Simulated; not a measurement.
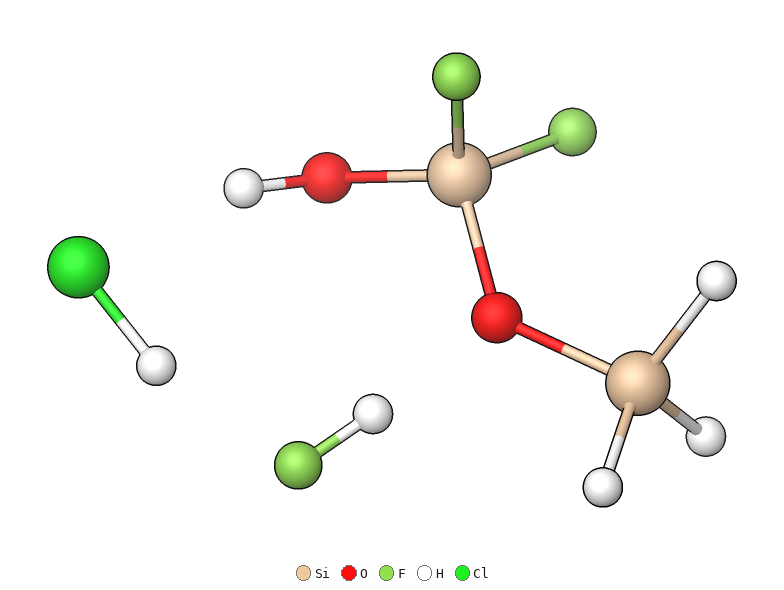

The geometry was computed by an optimisation with PBE0-D4/def2-TZVP. No frequency run is at hand to confirm it as a minimum. Level of theory: RKS PBE0-D4/def2-SVP.

What does the calculation give?

The species is ClF3H6O2Si2.
- dispersion correction: −29.8 kJ/mol

Time and hardware: the PBE0-D4/def2-SVP run behind this (14 atoms in its input) took 2.2 s of wall time on 4 threads of AMD EPYC 7R13. The host was shared with other jobs. The program was a development build.
